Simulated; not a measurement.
**Run report: MgC3, single-point calculation**

System: MgC3 (4 atoms in the cell).
Method: DFT, revPBE, plane waves, PAW, no spin polarisation.

The structure was made by swapping elements on the sites of another compound; it need not be a known phase.

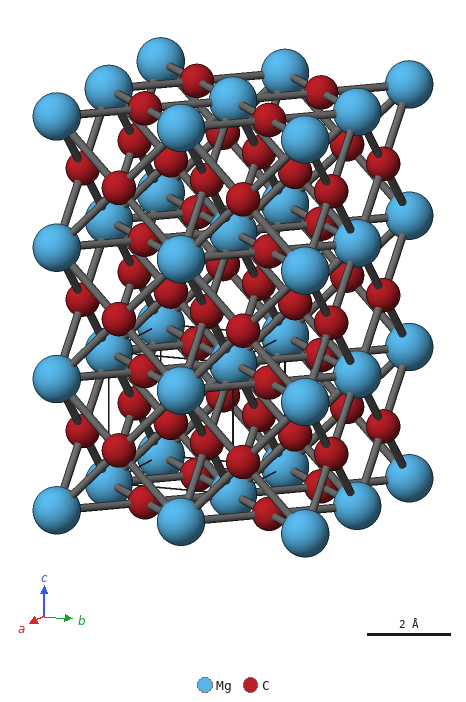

The input geometry (ball-and-stick view of the cell of the calculation, repeated 2 × 2 × 3, seen slightly off an axis).

## Input
```yaml
crystal:
  lattice:
    - [3.2665021629, 0.0, 0.0]
    - [0.0, 3.2665021629, 0.0]
    - [0.0, 0.0, 3.2665021629]
  atoms:
    - { symbol: Mg, position: [0.0, 0.0, 0.0] }
    - { symbol: C, position: [0.0, 0.5, 0.5] }
    - { symbol: C, position: [0.5, 0.0, 0.5] }
    - { symbol: C, position: [0.5, 0.5, 0.0] }
basis:
  ecutrho_ratio: 4
kpoints:
  mp_grid: { grid: [14, 14, 14] }
hamiltonian:
  xc: revpbe
scf:
  occupations: { method: gaussian, width: 0.1 }
output:
  forces: true
  eigenvalues: true
  stress: true
```

Launch command:
```bash
dft run input.yaml --threads 1 --pin off --max-ram 2560MiB --backend cpu --events-out ev --progress --plain --runs-dir out
```

## Output
```
Engine: dft, x86_64-unknown-linux-gnu
Pseudopotentials: kind: paw
Pseudopotential: Mg, paw, valence charge 10, recommended cutoff 420 eV (normal), Mg.paw
Pseudopotential: C, paw, valence charge 4, recommended cutoff 420 eV (normal), C.paw
Functional definition: revPBE
  parameter kappa = 1.245
  parameter beta = 0.06672455060314922
  exchange = pbe_x(kappa = kappa, mu = beta*pi^2/3)
  correlation = pbe_c(beta = beta)
Crystal: 4 atoms, lattice volume = 34.854 Å³
Basis set: ecut = 420 eV, 691 PW (Γ), exchange–correlation on 48×48×48 points (8 copies of the dense FFT grid, shifted against one another)
Bands: 15, of which v1, the nominal top of the filled ones, is band 11 counted from 1 (10 counted from 0)
Symmetry: 48 space group operations
Space group: Pm-3m (ITA 221), of the structure as read, at distance tolerance 3.3e-5 Å
k-points: 120 of 2744
Non-local potential: Mg, projectors of the file, l = 0: 3, l = 1: 2, l = 2: 1
Non-local potential: C, projectors of the file, l = 0: 2, l = 1: 2, l = 2: 1
PAW form: soft (Blöchl's): semilocal exchange-correlation on the pseudo side does not see the compensation charge
PAW frozen core: Mg, regenerated for the run's functional, and the local potential with it (the file was generated under x = pbe(κ = 0.804, μ = 0.2195149727645171), c = pbe(β = 0.06672455060314922))
PAW frozen core: C, regenerated for the run's functional, and the local potential with it (the file was generated under x = pbe(κ = 0.804, μ = 0.2195149727645171), c = pbe(β = 0.06672455060314922))
PAW one-centre angular grid: Mg, 110 points (default); XC on 64 Gauss nodes
PAW one-centre angular grid: C, 110 points (default); XC on 64 Gauss nodes
Initial density: superposition of atomic densities (neutral atoms: chi_scale 0, normalization atom), corrected by the library's trained network
Initial wavefunctions: pseudopotential atomic-orbital guess
Functional: x = revpbe(κ = 1.245, μ = 0.2195149727645171), c = pbe(β = 0.06672455060314922)
SCF iter   1: F=—  HF=-2670.667672 eV  |F-HF|=—  |Δ(HF+E_count)|=         —  Δρ=5.90e-3  dr2=6.70e-3  ethr=1.77e-3  ⟨swp⟩=5.2  Hψ=8327  notcnv=0
preconditioner: auto → none  [metal: Δε(μ)=0.033 eV  Ē_g=8.827 eV  σ=0.100 eV  W_gap=0.18  n_scr=6 (ndim 8)  ℏωp=23.5 eV  f_vac=0.000  D(μ)=0.90/eV (n_scr^D=6)  sad-step TF]
SCF iter   2: F=—  HF=-2670.667620 eV  |F-HF|=—  |Δ(HF+E_count)|=   5.18e-5  Δρ=3.06e-3  dr2=2.18e-3  ethr=3.04e-5  ⟨swp⟩=2.0  Hψ=3808  notcnv=0
SCF iter   3: F=—  HF=-2670.667099 eV  |F-HF|=—  |Δ(HF+E_count)|=   5.20e-4  Δρ=3.59e-4  dr2=2.14e-5  ethr=9.89e-6  ⟨swp⟩=2.0  Hψ=2524  notcnv=0
SCF iter   4: F=—  HF=-2670.667039 eV  |F-HF|=—  |Δ(HF+E_count)|=   6.08e-5  Δρ=8.40e-5  dr2=1.26e-6  ethr=9.71e-8  ⟨swp⟩=2.0  Hψ=3041  notcnv=0
iter 5 did not close the SCF: its close was put off for the readings that it lacked (scf_convergence_deferred on its scf_iter line)
SCF iter   5: F=-2670.667039 eV  HF=-2670.667039 eV  |F-HF|=6.64e-8  |Δ(HF+E_count)|=   6.90e-7  Δρ=1.94e-5  dr2=9.82e-8  ethr=5.74e-9  ⟨swp⟩=2.3  Hψ=2912  notcnv=0
SCF iter   6: F=-2670.667039 eV  HF=-2670.667039 eV  |F-HF|=3.94e-10  |Δ(HF+E_count)|=   3.96e-8  Δρ=3.05e-6  dr2=1.13e-9  ethr=4.46e-10  ⟨swp⟩=2.2  Hψ=6351  notcnv=0
SCF 1 converged in 6 iterations: F = -2670.667039 eV  dr2 = 1.13e-9
  greatest PAW one-centre occupation: 1.000 electrons in one spin orbital (limit 2), on the Mg atom at site 0 (counted from 0), in its partial waves of l = 0
```

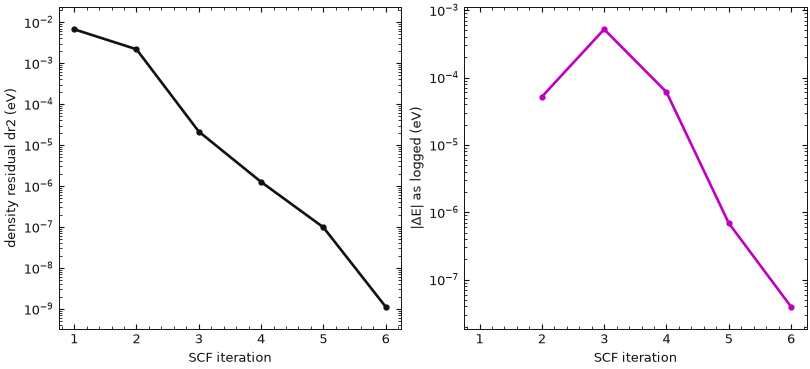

Convergence of the self-consistent field: density residual dr2 and size of the energy change against the SCF iteration. The residual falls at every step.

```
SCF converged after 6 iterations
Free energy (F): -2670.667039 eV
Harris-Foulkes:  -2670.667039 eV  (|F-HF|=3.94e-10)
Internal energy: -2670.662556 eV  (E = F + TS)
E sigma→0 (E₀):  -2670.664798 eV
Entropy (-TS):   -0.004483 eV (-1.121 meV/atom)
Fermi energy:    10.137594 eV
--- Per-component energies (eV) ---
  E_band       = -263.773723
  E_kinetic    = 315.112462
  E_local      = -1590.312495  (includes V_loc(G=0)·N_el)
  E_nonlocal   = 178.551075
  E_hartree    = 540.659853
  E_xc         = -169.209281
  E_vxc        = -210.638212  (∫ρ·V_xc dr)
  E_paw        = -588.439064  (= ΣΔE_a)
  E_vpaw       = -37.807058  (= ΣTr[D̂ρ^β])
  E_aug_tail   = 0.000008  (compensation charges beyond the density's cutoff)
  E_ewald      = -1356.971749
  E_core_change = -0.053366  (= ΣΔE_core)
  E_smearing   = -0.004483  (= −TS)
  E_closure    = -0.000000  (closes the sum)
  Σ components = -2670.667039   (vs F -2670.667039, Δ=0.00e0)
--- Forces (eV/Å), atoms counted from 1 ---
  atom   1  Mg    -0.00000000     0.00000000     0.00000000
  atom   2  C      0.00000000     0.00000000    -0.00000000
  atom   3  C      0.00000000    -0.00000000    -0.00000000
  atom   4  C      0.00000000     0.00000000     0.00000000
  max |Σ_I F_I| component: 7.40e-30 eV/Å
--- Stress (GPa, compression-positive) ---
        2.899771       0.000000       0.000000
       -0.000000       2.899771       0.000000
       -0.000000       0.000000       2.899771
  P = ⅓ Tr σ = 2.8998 GPa (28.998 kbar)
--- Band table (eV; the first three rows and the last of 120) ---
  k-point 0: bands = ["-64.7318", "-31.3504", "-31.3504", "-31.3504", "-5.8196", "3.8820", "3.8820", "5.3979", "5.3979", "5.3979", "11.8609", "11.8609", "11.8609", "14.9273", "14.9273"]
  k-point 1: bands = ["-64.7318", "-31.3513", "-31.3503", "-31.3503", "-5.7610", "3.2592", "3.9162", "5.4480", "5.4480", "5.9773", "11.7154", "11.7765", "11.7765", "14.7987", "14.8405"]
  k-point 2: bands = ["-64.7316", "-31.3539", "-31.3501", "-31.3501", "-5.5858", "2.2080", "4.0157", "5.5972", "5.5972", "6.9057", "11.3276", "11.5176", "11.5176", "14.4413", "14.6386"]
  k-point 119: bands = ["-64.7294", "-31.3641", "-31.3641", "-31.3641", "0.7513", "0.7513", "0.7513", "2.9802", "4.1073", "4.1073", "4.1073", "14.1643", "15.3329", "15.3329", "15.3329"]
```

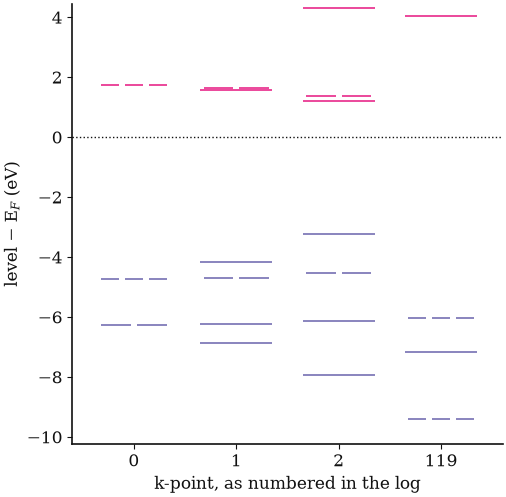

Kohn–Sham levels near the Fermi level (dotted) at the few k-points that the log prints; levels within 0.02 eV of each other stand side by side. The system is metallic on the full mesh.

## Summary

| quantity | value |
| --- | --- |
| outcome | converged |
| space group (tolerance 0.01 Å) | Pm-3m (221) |
| electrons treated | 22 |
| free energy | −2670.6670 eV |
| Fermi energy | 10.138 eV |
| gap on the k-point mesh | none (metallic) |
| pressure | 2.90 GPa |
| largest force (length of the vector) | under 0.001 eV/Å |
| hardware | 1 thread of Intel Xeon @ 2.50GHz (Skylake/Cascade Lake), 96 GiB of memory available, shared host |
| wall time | 4.3 s |
| peak memory | 0.38 GiB |

Settings chosen away from the usual ones: hamiltonian.xc set to revpbe (from pbe); basis.ecutrho_ratio set to 4; basis.ecutwfc removed.
